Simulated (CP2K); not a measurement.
# MNDO run of SiNH4ClO (SMILES N[SiH](O)Cl)

Aim: the vertical electron affinity of SiNH4ClO at MNDO, from 2 runs. 

The calculation is run with CP2K 2026.2.

2 further runs of the same task are left out: 2 set aside as unsound or not needed.

## Step 1: Starting point

SiNH4ClO has 8 atoms, charge 0, and is taken as a singlet. SMILES: `N[SiH](O)Cl`. The shape is that of a PBE0-D4/def2-TZVP optimisation. This is one conformer, not always the lowest.

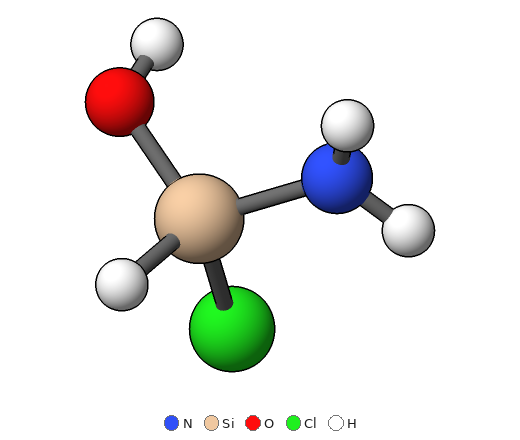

The structure, seen from a chosen angle (nitrogen blue, silicon light orange, oxygen red, chlorine green, hydrogen white).

## Step 2: The energy at MNDO

File mol.inp:

```
&GLOBAL
  PROJECT mol
  RUN_TYPE ENERGY
  PRINT_LEVEL MEDIUM
&END

&FORCE_EVAL
  METHOD Quickstep
  &DFT
    CHARGE 0
    MULTIPLICITY 1
    # Quickstep
    &QS
      METHOD MNDO
      EPS_DEFAULT 1.0E-10
      &SE
        &COULOMB
          CUTOFF [angstrom] 50
          RC_RANGE [angstrom] 0
        &END
        &EXCHANGE
          CUTOFF [angstrom] 50
          RC_RANGE [angstrom] 0
        &END
      &END
    &END
    &POISSON
      PERIODIC NONE
      POISSON_SOLVER ANALYTIC
    &END
    # self-consistent field
    &SCF
      SCF_GUESS ATOMIC
      EPS_SCF 1.0E-06
      MAX_SCF 150
      &DIAGONALIZATION
        ALGORITHM STANDARD
      &END
      &MIXING
        METHOD DIRECT_P_MIXING
        ALPHA 0.4
      &END
    &END
    # extra output
    &PRINT
      &MOMENTS
        PERIODIC F
        REFERENCE COM
        MAX_MOMENT 1
      &END
      &MO ON
        ENERGIES T
        OCCUPATION_NUMBERS T
        NDIGITS 6
        &EACH
          QS_SCF 0
        &END
        ADD_LAST NUMERIC
      &END
      &HIRSHFELD OFF
      &END
    &END
  &END
  # structure
  &SUBSYS
    # vacuum box
    &CELL
      ABC [angstrom] 19.1 19.4 19.3
      PERIODIC NONE
    &END
    &COORD
      N      8.460450    10.550200     9.281100
      Si     9.734650     9.438400     9.454800
      O      9.761550     8.803300    10.957000
      Cl     9.383350     8.023000     8.003200
      H      7.993050    10.662600     8.397400
      H      8.403350    11.377000     9.853100
      H     11.106950     9.941800     9.261500
      H      8.930750     8.463400    11.296800
    &END
  &END
&END
```

Run with:

```sh
$ OMP_NUM_THREADS=1 cp2k.psmp -i mol.inp > mol.out 2>&1
```

The log of the run:

```text
CP2K| version string:                                       CP2K version 2026.2
[...]
 GLOBAL| Method name                                                        CP2K
[...]
 GLOBAL| Run type                                                         ENERGY
[...]
                             - Atoms:                                          8
[...]
                             - Spherical basis functions:                     20
[...]
 Number of electrons:                                                         26
[...]
     1 P_Mix/Diag. 0.40E+00    0.0     0.77369980       -32.7531149255 -3.28E+01
[...]
    17 DIIS/Diag.  0.19E-06    0.0     0.00000022       -37.9410581022 -4.64E-12
  *** SCF run converged in    17 steps ***
  Core-core repulsion energy [eV]:                           1535.96182261060335
  Core Hamiltonian energy [eV]:                             -1732.46328836885527
  Two-electron integral energy [eV]:                        -1671.85446037135466
  Electronic energy [eV]:                                   -2568.39051855453272
  Total energy [eV]:                                        -1032.42869594392937
  Atomic reference energy [eV]:                              1026.49455155927694
  Heat of formation [kcal/mol]:                              -136.84463126584581
[...]
 SE_DIPOLE| Moment [Debye]          0.67391321      -2.59633538      -1.15058301
 SE_DIPOLE| Derivative [a.u.]       0.00000000       0.00000000       0.00000000
 ENERGY| Total FORCE_EVAL ( QS ) energy [hartree]            -37.941058102238948
[...]
```

Run time: 0.26 s. Hardware: 1 thread of Arm Neoverse V1, shared host.

## Step 3: The doublet anion

File mol.inp:

```
&GLOBAL
  PROJECT_NAME mol
  RUN_TYPE ENERGY
  PRINT_LEVEL MEDIUM
&END GLOBAL

&FORCE_EVAL
  METHOD QUICKSTEP
  &DFT
    CHARGE -1
    MULTIPLICITY 2
    UKS T
    &QS
      METHOD MNDO
      EPS_DEFAULT 1.0E-10
      &SE
        &COULOMB
          CUTOFF [angstrom] 50
          RC_RANGE [angstrom] 0
        &END COULOMB
        &EXCHANGE
          CUTOFF [angstrom] 50
          RC_RANGE [angstrom] 0
        &END EXCHANGE
      &END SE
    &END QS
    &POISSON
      PERIODIC NONE
      POISSON_SOLVER ANALYTIC
    &END POISSON
    &SCF
      SCF_GUESS ATOMIC
      EPS_SCF 1.0E-06
      MAX_SCF 50
      &OT ON
        MINIMIZER DIIS
        PRECONDITIONER FULL_SINGLE_INVERSE
      &END OT
      &OUTER_SCF
        EPS_SCF 1.0E-06
        MAX_SCF 10
      &END OUTER_SCF
    &END SCF
    # extra output
    &PRINT
      &MOMENTS
        PERIODIC F
        REFERENCE COM
        MAX_MOMENT 1
      &END MOMENTS
      &MO_CUBES
        NLUMO 5
        NHOMO -1
        WRITE_CUBE F
      &END MO_CUBES
      &HIRSHFELD OFF
      &END HIRSHFELD
    &END PRINT
  &END DFT
  &SUBSYS
    &CELL
      ABC [angstrom] 19.1 19.4 19.3
      PERIODIC NONE
    &END CELL
    &COORD
      N      8.460450    10.550200     9.281100
      Si     9.734650     9.438400     9.454800
      O      9.761550     8.803300    10.957000
      Cl     9.383350     8.023000     8.003200
      H      7.993050    10.662600     8.397400
      H      8.403350    11.377000     9.853100
      H     11.106950     9.941800     9.261500
      H      8.930750     8.463400    11.296800
    &END COORD
  &END SUBSYS
&END FORCE_EVAL
```

Run with:

```sh
$ OMP_NUM_THREADS=1 cp2k.psmp mol.inp > mol.out
```

The log of the run:

```text
CP2K| version string:                                       CP2K version 2026.2
[...]
 GLOBAL| Method name                                                        CP2K
[...]
 GLOBAL| Run type                                                         ENERGY
[...]
                             - Atoms:                                          8
[...]
                             - Spherical basis functions:                     20
[...]
 Number of electrons:                                                         14
[...]
     1 OT DIIS     0.80E-01    0.0     0.17550784       -33.9945177463 -3.40E+01
[...]
     6 OT DIIS     0.80E-01    0.0     0.00000081       -37.9325750066 -4.49E-10
  *** SCF run converged in     6 steps ***
  Core-core repulsion energy [eV]:                           1535.96182261060335
  Core Hamiltonian energy [eV]:                             -1762.48703602116075
  Two-electron integral energy [eV]:                        -1611.34529152105051
  Electronic energy [eV]:                                   -2568.15968178168578
  Total energy [eV]:                                        -1032.19785917108265
  Atomic reference energy [eV]:                              1026.49455155927694
  Heat of formation [kcal/mol]:                              -131.52140840249464
[...]
 SE_DIPOLE| Moment [Debye]          1.47187862      -2.54824644      -1.99879012
 SE_DIPOLE| Derivative [a.u.]       0.00000000       0.00000000       0.00000000
 *** WARNING in qs_scf_post_se.F:140 :: Printing of MO cube files not ***
 *** implemented for Semi-Empirical method.                           ***
 ENERGY| Total FORCE_EVAL ( QS ) energy [hartree]            -37.932575006558714
[...]
```

Wall time 1.9 s (1 thread of Arm Neoverse V1, shared host).

## Step 4: Results

Level: MNDO.

```
                                         quantity            value
                   singlet SiNH4ClO: total energy     -37.94106 Eh
                  singlet SiNH4ClO: dipole moment           2.92 D
                    singlet SiNH4ClO: HOMO energy        -10.74 eV
              singlet SiNH4ClO: heat of formation  -136.8 kcal/mol
                      doublet anion: total energy     -37.93258 Eh
                 doublet anion: heat of formation  -131.5 kcal/mol
vertical electron affinity (to the doublet anion)        -0.231 eV
```

**Reading.** The anion lies 0.23 eV (5.3 kcal/mol) above the neutral: the electron isn't bound at this level.
